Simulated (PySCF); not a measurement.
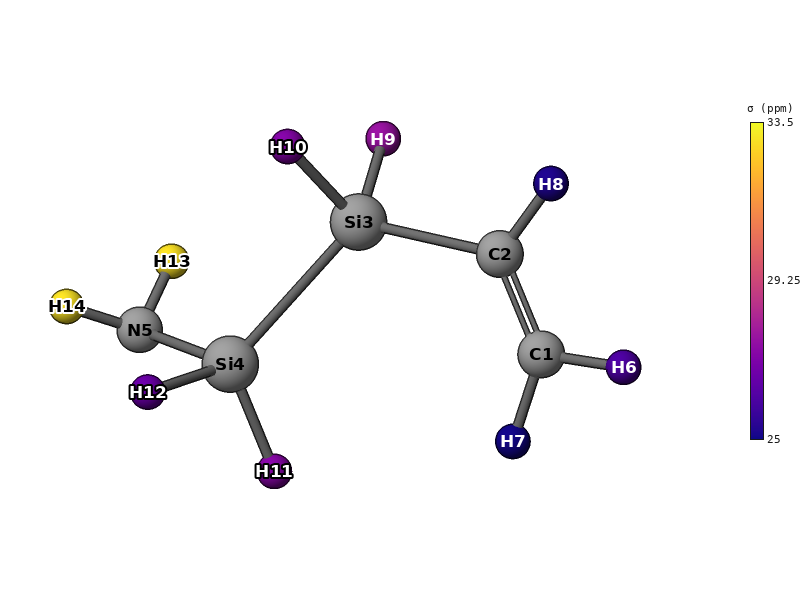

Atoms are coloured by their isotropic NMR shieldings (H only, the others grey). Geometry: a frame of a GFN2-xTB molecular-dynamics simulation, not a minimum. Method: GIAO PBE0/pcSseg-1 NMR shielding, non-relativistic, gas phase (PySCF 2.14.0).

List the isotropic NMR shieldings of the H atoms.

| atom | σ (ppm) |
| --- | --- |
| H6 | 26.10 |
| H7 | 25.09 |
| H8 | 25.25 |
| H9 | 27.74 |
| H10 | 27.28 |
| H11 | 27.33 |
| H12 | 26.71 |
| H13 | 32.98 |
| H14 | 33.03 |

Timing: the PBE0/pcSseg-1 NMR shielding run behind this (14 atoms in its input) needed 30 s of wall time on one thread (processor not recorded).
